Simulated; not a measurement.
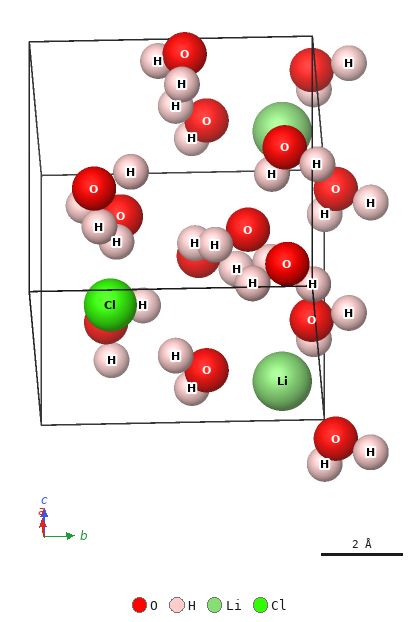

Fig. 1: The starting structure (spheres-only view of the cell of the calculation, seen at an oblique angle).

LiH$_{20}$ClO$_{10}$: molecular dynamics (part 1 of 2)

The run: molecular dynamics of LiH$_{20}$ClO$_{10}$ (disordered cell, 32 atoms in the cell). Method and program: DFT PBE-D3(BJ), scalar-relativistic, plane waves, PAW, no spin polarisation.

It belongs to a series of runs on one base structure; here: dynamics from the start.

Input
```yaml
crystal:
  lattice:
    - [7.006796, 0.0, 0.0]
    - [0.0, 7.006796, 0.0]
    - [0.0, 0.0, 7.006796]
  atoms:
    - { symbol: O, position: [0.34475255, -0.02983006, 0.21569053] }
    - { symbol: H, position: [0.3862583, 0.10323503, 0.21772452] }
    - { symbol: H, position: [0.20283862, -0.02845549, 0.21395892] }
    - { symbol: O, position: [0.57926948, 0.75474119, 0.45593029] }
    - { symbol: H, position: [0.49649699, 0.83024885, 0.3701381] }
    - { symbol: H, position: [0.60779496, 0.64007081, 0.38310159] }
    - { symbol: O, position: [0.98545534, 0.54847589, 0.94544509] }
    - { symbol: H, position: [1.01701824, 0.54019657, 0.80810542] }
    - { symbol: H, position: [0.88834085, 0.45020246, 0.97285798] }
    - { symbol: O, position: [0.98239968, 0.91111145, 0.09928759] }
    - { symbol: H, position: [0.95104805, 0.78672433, 0.04104132] }
    - { symbol: H, position: [0.8761631, 0.99785156, 0.07306605] }
    - { symbol: O, position: [0.37036729, 0.59973227, 1.00821725] }
    - { symbol: H, position: [0.24172293, 0.5420983, 1.0073245] }
    - { symbol: H, position: [0.46248177, 0.49438239, 1.01993064] }
    - { symbol: O, position: [0.14666437, 0.56245466, 0.58672242] }
    - { symbol: H, position: [0.10612085, 0.69399487, 0.55426434] }
    - { symbol: H, position: [0.28476798, 0.55498445, 0.56404925] }
    - { symbol: O, position: [0.25655425, 0.05122126, 0.7850141] }
    - { symbol: H, position: [0.26531001, 0.17524919, 0.72279137] }
    - { symbol: H, position: [0.12656684, 0.00631646, 0.75464197] }
    - { symbol: O, position: [0.93795584, 0.8997674, 0.59037539] }
    - { symbol: H, position: [0.95507517, 1.01609959, 0.51075764] }
    - { symbol: H, position: [0.811538, 0.84942391, 0.55281129] }
    - { symbol: O, position: [1.02329151, 0.22996194, 0.39476158] }
    - { symbol: H, position: [1.03493916, 0.36091507, 0.45275894] }
    - { symbol: H, position: [0.91852387, 0.24437247, 0.29862267] }
    - { symbol: O, position: [0.51487986, 0.30290851, 0.55362354] }
    - { symbol: H, position: [0.56722512, 0.28970315, 0.4243795] }
    - { symbol: H, position: [0.513778, 0.17102452, 0.60005059] }
    - { symbol: Li, position: [0.36648901, 0.86656438, 0.96026933] }
    - { symbol: Cl, position: [0.6727192, 0.27248883, 0.11538829] }
basis:
  ecutwfc: 420.0
kpoints:
  mp_grid: { grid: [1, 1, 1] }
hamiltonian:
  xc: pbe
  dispersion: d3bj
scf:
  occupations: { method: fermi_dirac, width: 0.05 }
  lower_state_search: "off"
md:
  timestep: 0.75
  n_steps: 300
  ensemble: nvt_langevin
  temperature: 400.0
  initial_velocities: maxwell_boltzmann
  seed: 578512
  friction: 0.02
  masses: [{ species: H, mass: 2.014 }]
```

Machine: 1 thread of Arm Neoverse V1, 24 GiB of memory available, shared host.

Launch command:
```bash
dft run input.yaml --threads 1 --pin off --max-ram 3072MiB --backend cpu --events-out ev --progress --plain --runs-dir out
```

Log
```
Warning: md: disabling space-group detection — thermal motion breaks the input geometry's symmetry, so no spatial operation reduces the k-mesh or symmetrises the density; time reversal is kept, so that k and −k are solved as one point where they differ and the mesh holds both, and exact exchange and, on two spinor components, a DFT+U term hold to it where the run has them: on two components no moment then forms, and a state that bears one, which a typed moment (crystal.atoms[].spin; refused beside efield: under a hybrid functional) reaches, can lie lower, under hf by electronvolts; crystal.symmetry.detect: false (a key that needs symmetry detection or time reversal refuses this as the deck is read) with time_reversal: false beside it drops time reversal too
Engine: dft, aarch64-unknown-linux-gnu
Pseudopotentials: kind: paw
Pseudopotential: O, paw, valence charge 6, recommended cutoff 420 eV (normal), O.paw
Pseudopotential: H, paw, valence charge 1, recommended cutoff 420 eV (normal), H.paw
Pseudopotential: Li, paw, valence charge 3, recommended cutoff 420 eV (normal), Li.paw
Pseudopotential: Cl, paw, valence charge 7, recommended cutoff 420 eV (normal), Cl.paw
Functional definition: PBE
  parameter kappa = 0.804
  parameter beta = 0.06672455060314922
  exchange = pbe_x(kappa = kappa, mu = beta*pi^2/3)
  correlation = pbe_c(beta = beta)
Crystal: 32 atoms, lattice volume = 344.000 Å³
Basis set: ecut = 420 eV, 6763 PW (Γ), exchange–correlation on 96×96×96 points (8 copies of the dense FFT grid, shifted against one another)
Bands: 77, of which v1, the nominal top of the filled ones, is band 45 counted from 1 (44 counted from 0)
Symmetry: 1 space group operations
k-points: 1
Non-local potential: O, projectors of the file, l = 0: 2, l = 1: 2, l = 2: 1
Non-local potential: H, projectors of the file, l = 0: 2, l = 1: 1
Non-local potential: Li, projectors of the file, l = 0: 3, l = 1: 2, l = 2: 1
Non-local potential: Cl, projectors of the file, l = 0: 2, l = 1: 2, l = 2: 2
PAW form: soft (Blöchl's): semilocal exchange-correlation on the pseudo side does not see the compensation charge
PAW one-centre angular grid: O, 110 points (default); XC on 64 Gauss nodes
PAW one-centre angular grid: H, 110 points (default); XC on 64 Gauss nodes
PAW one-centre angular grid: Li, 110 points (default); XC on 64 Gauss nodes
PAW one-centre angular grid: Cl, 110 points (default); XC on 64 Gauss nodes
Initial density: superposition of atomic densities (neutral atoms: chi_scale 0, normalization atom), corrected by the library's trained network
Initial wavefunctions: pseudopotential atomic-orbital guess
Functional: x = pbe(κ = 0.804, μ = 0.2195149727645171), c = pbe(β = 0.06672455060314922)
SCF iter   1: F=—  HF=-7285.307983 eV  |F-HF|=—  |Δ(HF+E_count)|=         —  Δρ=2.60e-3  dr2=2.26e-2  ethr=1.77e-3  ⟨swp⟩=6.0  Hψ=359  notcnv=0  defer=8
preconditioner: auto → Resta (q_TF=auto, 2.182 Å⁻¹)  ε∞=2.2  [insulator: Δε(μ)=4.747 eV  Ē_g=17.232 eV  σ=0.050 eV  W_gap=1.00  n_scr=56 (ndim 8)  ℏωp=18.8 eV  f_vac=0.248  D(μ)=0.00/eV (n_scr^D=0)  ε∞_Penn≈2.2]
SCF iter   2: F=—  HF=-7285.295372 eV  |F-HF|=—  |Δ(HF+E_count)|=   1.26e-2  Δρ=1.21e-3  dr2=4.13e-3  ethr=2.51e-5  ⟨swp⟩=2.0  Hψ=116  notcnv=0  defer=27
SCF iter   3: F=—  HF=-7285.290826 eV  |F-HF|=—  |Δ(HF+E_count)|=   4.55e-3  Δρ=4.64e-4  dr2=1.01e-3  ethr=4.59e-6  ⟨swp⟩=2.0  Hψ=83  notcnv=0  defer=27
SCF iter   4: F=—  HF=-7285.290434 eV  |F-HF|=—  |Δ(HF+E_count)|=   3.92e-4  Δρ=1.39e-4  dr2=7.60e-5  ethr=1.12e-6  ⟨swp⟩=2.0  Hψ=82  notcnv=0  defer=27
SCF iter   5: F=—  HF=-7285.290387 eV  |F-HF|=—  |Δ(HF+E_count)|=   4.70e-5  Δρ=6.12e-5  dr2=9.96e-6  ethr=8.45e-8  ⟨swp⟩=2.0  Hψ=90  notcnv=0  defer=27
SCF iter   6: F=—  HF=-7285.290400 eV  |F-HF|=—  |Δ(HF+E_count)|=   1.27e-5  Δρ=2.28e-5  dr2=1.30e-6  ethr=1.11e-8  ⟨swp⟩=2.0  Hψ=94  notcnv=0  defer=27
SCF iter   7: F=—  HF=-7285.290400 eV  |F-HF|=—  |Δ(HF+E_count)|=   6.49e-8  Δρ=5.96e-6  dr2=1.15e-7  ethr=1.44e-9  ⟨swp⟩=2.0  Hψ=94  notcnv=0  defer=27
SCF iter   8: F=-7285.290400 eV  HF=-7285.290400 eV  |F-HF|=3.90e-9  |Δ(HF+E_count)|=   3.65e-8  Δρ=1.99e-6  dr2=1.12e-8  ethr=3.56e-11  ⟨swp⟩=5.0  Hψ=228  notcnv=0
SCF 1 converged in 8 iterations: F = -7285.290400 eV  dr2 = 1.12e-8
  greatest PAW one-centre occupation: 1.000 electrons in one spin orbital (limit 2), on the Li atom at site 30 (counted from 0), in its partial waves of l = 0
md step     0: t =     0.00 fs  T =   387.5 K  F+E_penalty+E_count = -7285.29040011 eV  E_kin = 1.602824 eV  (8 SCF iters)
Initial density: handed on by an earlier stage of this run
Initial wavefunctions: those handed on with the density
iter 1 solved again at ethr=2.03e-5 eV; its pass at ethr=3.10e-3 eV (dr2=1.83e-2 eV) is discarded
SCF iter   1: F=—  HF=-7285.265099 eV  |F-HF|=—  |Δ(HF+E_count)|=         —  Δρ=3.42e-3  dr2=1.83e-2  ethr=2.03e-5  ⟨swp⟩=3.0  Hψ=366  notcnv=0
preconditioner: auto → Resta (q_TF=auto, 2.182 Å⁻¹)  ε∞=2.2  [insulator: Δε(μ)=4.754 eV  Ē_g=17.284 eV  σ=0.050 eV  W_gap=1.00  n_scr=56 (ndim 8)  ℏωp=18.8 eV  f_vac=0.251  D(μ)=0.00/eV (n_scr^D=0)  ε∞_Penn≈2.2]
SCF iter   2: F=—  HF=-7285.262321 eV  |F-HF|=—  |Δ(HF+E_count)|=   2.78e-3  Δρ=1.46e-3  dr2=2.57e-3  ethr=2.03e-5  ⟨swp⟩=2.0  Hψ=149  notcnv=0
SCF iter   3: F=—  HF=-7285.262390 eV  |F-HF|=—  |Δ(HF+E_count)|=   6.94e-5  Δρ=6.65e-4  dr2=5.69e-4  ethr=2.86e-6  ⟨swp⟩=3.0  Hψ=118  notcnv=0
SCF iter   4: F=—  HF=-7285.262516 eV  |F-HF|=—  |Δ(HF+E_count)|=   1.26e-4  Δρ=7.75e-5  dr2=2.32e-5  ethr=6.32e-7  ⟨swp⟩=2.0  Hψ=121  notcnv=0
SCF iter   5: F=—  HF=-7285.262471 eV  |F-HF|=—  |Δ(HF+E_count)|=   4.56e-5  Δρ=5.49e-5  dr2=8.16e-6  ethr=2.58e-8  ⟨swp⟩=2.0  Hψ=121  notcnv=0
SCF iter   6: F=—  HF=-7285.262470 eV  |F-HF|=—  |Δ(HF+E_count)|=   8.28e-7  Δρ=1.35e-5  dr2=5.06e-7  ethr=9.07e-9  ⟨swp⟩=2.0  Hψ=114  notcnv=0
SCF iter   7: F=—  HF=-7285.262470 eV  |F-HF|=—  |Δ(HF+E_count)|=   2.31e-7  Δρ=4.12e-6  dr2=4.55e-8  ethr=5.62e-10  ⟨swp⟩=2.0  Hψ=111  notcnv=0
SCF iter   8: F=-7285.262470 eV  HF=-7285.262470 eV  |F-HF|=6.08e-10  |Δ(HF+E_count)|=   1.55e-8  Δρ=1.49e-6  dr2=5.75e-9  ethr=3.56e-11  ⟨swp⟩=4.0  Hψ=201  notcnv=0
SCF 2 converged in 8 iterations: F = -7285.262470 eV  dr2 = 5.75e-9
md step     1: t =     0.75 fs  T =   392.5 K  F+E_penalty+E_count = -7285.26247003 eV  E_kin = 1.623522 eV  (8 SCF iters)
[... from here on the SCF iterations and repeated set-up lines of each step are left out, up to the last step ...]
md step     2: t =     1.50 fs  T =   362.3 K  F+E_penalty+E_count = -7285.15623258 eV  E_kin = 1.498795 eV  (8 SCF iters)
md step     3: t =     2.25 fs  T =   309.4 K  F+E_penalty+E_count = -7285.01794180 eV  E_kin = 1.279656 eV  (7 SCF iters)
md step     4: t =     3.00 fs  T =   290.6 K  F+E_penalty+E_count = -7284.91729992 eV  E_kin = 1.202042 eV  (7 SCF iters)
md step     5: t =     3.75 fs  T =   292.2 K  F+E_penalty+E_count = -7284.89432050 eV  E_kin = 1.208566 eV  (6 SCF iters)
md step     6: t =     4.50 fs  T =   303.4 K  F+E_penalty+E_count = -7284.93985528 eV  E_kin = 1.255153 eV  (6 SCF iters)
md step     7: t =     5.25 fs  T =   327.6 K  F+E_penalty+E_count = -7285.00070334 eV  E_kin = 1.354894 eV  (7 SCF iters)
md step     8: t =     6.00 fs  T =   318.3 K  F+E_penalty+E_count = -7285.02026371 eV  E_kin = 1.316632 eV  (6 SCF iters)
md step     9: t =     6.75 fs  T =   297.5 K  F+E_penalty+E_count = -7284.98052602 eV  E_kin = 1.230578 eV  (6 SCF iters)
md step    10: t =     7.50 fs  T =   278.1 K  F+E_penalty+E_count = -7284.89507808 eV  E_kin = 1.150152 eV  (7 SCF iters)
md step    11: t =     8.25 fs  T =   242.6 K  F+E_penalty+E_count = -7284.79005530 eV  E_kin = 1.003520 eV  (6 SCF iters)
md step    12: t =     9.00 fs  T =   231.8 K  F+E_penalty+E_count = -7284.70231853 eV  E_kin = 0.958997 eV  (6 SCF iters)
md step    13: t =     9.75 fs  T =   234.7 K  F+E_penalty+E_count = -7284.65707424 eV  E_kin = 0.970952 eV  (6 SCF iters)
md step    14: t =    10.50 fs  T =   232.4 K  F+E_penalty+E_count = -7284.65796348 eV  E_kin = 0.961178 eV  (6 SCF iters)
md step    15: t =    11.25 fs  T =   241.9 K  F+E_penalty+E_count = -7284.69794803 eV  E_kin = 1.000737 eV  (6 SCF iters)
md step    16: t =    12.00 fs  T =   282.7 K  F+E_penalty+E_count = -7284.76741069 eV  E_kin = 1.169251 eV  (6 SCF iters)
md step    17: t =    12.75 fs  T =   313.1 K  F+E_penalty+E_count = -7284.83479424 eV  E_kin = 1.295099 eV  (6 SCF iters)
md step    18: t =    13.50 fs  T =   331.7 K  F+E_penalty+E_count = -7284.84696667 eV  E_kin = 1.371967 eV  (6 SCF iters)
md step    19: t =    14.25 fs  T =   303.3 K  F+E_penalty+E_count = -7284.77404145 eV  E_kin = 1.254351 eV  (6 SCF iters)
md step    20: t =    15.00 fs  T =   268.1 K  F+E_penalty+E_count = -7284.64255504 eV  E_kin = 1.108902 eV  (8 SCF iters)
md step    21: t =    15.75 fs  T =   254.8 K  F+E_penalty+E_count = -7284.51533920 eV  E_kin = 1.053756 eV  (6 SCF iters)
md step    22: t =    16.50 fs  T =   232.6 K  F+E_penalty+E_count = -7284.46331327 eV  E_kin = 0.962239 eV  (6 SCF iters)
md step    23: t =    17.25 fs  T =   248.2 K  F+E_penalty+E_count = -7284.50480824 eV  E_kin = 1.026834 eV  (6 SCF iters)
md step    24: t =    18.00 fs  T =   259.5 K  F+E_penalty+E_count = -7284.59357085 eV  E_kin = 1.073570 eV  (6 SCF iters)
md step    25: t =    18.75 fs  T =   260.5 K  F+E_penalty+E_count = -7284.66438691 eV  E_kin = 1.077488 eV  (6 SCF iters)
md step    26: t =    19.50 fs  T =   274.0 K  F+E_penalty+E_count = -7284.67373446 eV  E_kin = 1.133293 eV  (6 SCF iters)
md step    27: t =    20.25 fs  T =   280.8 K  F+E_penalty+E_count = -7284.62568181 eV  E_kin = 1.161381 eV  (7 SCF iters)
md step    28: t =    21.00 fs  T =   270.0 K  F+E_penalty+E_count = -7284.54086818 eV  E_kin = 1.116834 eV  (6 SCF iters)
md step    29: t =    21.75 fs  T =   243.0 K  F+E_penalty+E_count = -7284.45309945 eV  E_kin = 1.005167 eV  (6 SCF iters)
md step    30: t =    22.50 fs  T =   230.8 K  F+E_penalty+E_count = -7284.40259426 eV  E_kin = 0.954662 eV  (7 SCF iters)
md step    31: t =    23.25 fs  T =   240.3 K  F+E_penalty+E_count = -7284.40053176 eV  E_kin = 0.993801 eV  (6 SCF iters)
md step    32: t =    24.00 fs  T =   238.0 K  F+E_penalty+E_count = -7284.43774028 eV  E_kin = 0.984637 eV  (6 SCF iters)
md step    33: t =    24.75 fs  T =   255.6 K  F+E_penalty+E_count = -7284.49465312 eV  E_kin = 1.057383 eV  (6 SCF iters)
md step    34: t =    25.50 fs  T =   288.1 K  F+E_penalty+E_count = -7284.55139223 eV  E_kin = 1.191811 eV  (6 SCF iters)
md step    35: t =    26.25 fs  T =   320.7 K  F+E_penalty+E_count = -7284.58503545 eV  E_kin = 1.326498 eV  (6 SCF iters)
md step    36: t =    27.00 fs  T =   327.4 K  F+E_penalty+E_count = -7284.58123011 eV  E_kin = 1.354424 eV  (6 SCF iters)
md step    37: t =    27.75 fs  T =   292.2 K  F+E_penalty+E_count = -7284.53988360 eV  E_kin = 1.208623 eV  (6 SCF iters)
md step    38: t =    28.50 fs  T =   286.9 K  F+E_penalty+E_count = -7284.49041372 eV  E_kin = 1.186720 eV  (6 SCF iters)
md step    39: t =    29.25 fs  T =   291.4 K  F+E_penalty+E_count = -7284.44906000 eV  E_kin = 1.205126 eV  (6 SCF iters)
md step    40: t =    30.00 fs  T =   300.1 K  F+E_penalty+E_count = -7284.42467191 eV  E_kin = 1.241242 eV  (7 SCF iters)
md step    41: t =    30.75 fs  T =   304.0 K  F+E_penalty+E_count = -7284.42442328 eV  E_kin = 1.257544 eV  (6 SCF iters)
md step    42: t =    31.50 fs  T =   319.8 K  F+E_penalty+E_count = -7284.44786208 eV  E_kin = 1.322947 eV  (6 SCF iters)
md step    43: t =    32.25 fs  T =   320.6 K  F+E_penalty+E_count = -7284.47361208 eV  E_kin = 1.326301 eV  (6 SCF iters)
md step    44: t =    33.00 fs  T =   300.6 K  F+E_penalty+E_count = -7284.47924324 eV  E_kin = 1.243511 eV  (6 SCF iters)
md step    45: t =    33.75 fs  T =   287.1 K  F+E_penalty+E_count = -7284.46065941 eV  E_kin = 1.187424 eV  (6 SCF iters)
md step    46: t =    34.50 fs  T =   273.9 K  F+E_penalty+E_count = -7284.42517393 eV  E_kin = 1.133080 eV  (6 SCF iters)
md step    47: t =    35.25 fs  T =   263.2 K  F+E_penalty+E_count = -7284.37973973 eV  E_kin = 1.088701 eV  (6 SCF iters)
md step    48: t =    36.00 fs  T =   261.7 K  F+E_penalty+E_count = -7284.33562395 eV  E_kin = 1.082425 eV  (6 SCF iters)
md step    49: t =    36.75 fs  T =   259.1 K  F+E_penalty+E_count = -7284.30730378 eV  E_kin = 1.071578 eV  (6 SCF iters)
md step    50: t =    37.50 fs  T =   282.4 K  F+E_penalty+E_count = -7284.29128309 eV  E_kin = 1.167999 eV  (7 SCF iters)
md step    51: t =    38.25 fs  T =   284.0 K  F+E_penalty+E_count = -7284.28095491 eV  E_kin = 1.174554 eV  (6 SCF iters)
md step    52: t =    39.00 fs  T =   286.9 K  F+E_penalty+E_count = -7284.27545795 eV  E_kin = 1.186598 eV  (6 SCF iters)
md step    53: t =    39.75 fs  T =   284.4 K  F+E_penalty+E_count = -7284.26696712 eV  E_kin = 1.176173 eV  (6 SCF iters)
md step    54: t =    40.50 fs  T =   299.5 K  F+E_penalty+E_count = -7284.25235037 eV  E_kin = 1.239025 eV  (6 SCF iters)
md step    55: t =    41.25 fs  T =   302.8 K  F+E_penalty+E_count = -7284.22664685 eV  E_kin = 1.252478 eV  (6 SCF iters)
md step    56: t =    42.00 fs  T =   309.5 K  F+E_penalty+E_count = -7284.18211961 eV  E_kin = 1.280052 eV  (7 SCF iters)
md step    57: t =    42.75 fs  T =   296.9 K  F+E_penalty+E_count = -7284.12684000 eV  E_kin = 1.227943 eV  (6 SCF iters)
```

Run time: the PBE-D3(BJ) dynamics run behind this (32 atoms in its input) took 9.3 min on one thread of Arm Neoverse V1. The machine was shared, and the program was a development build.
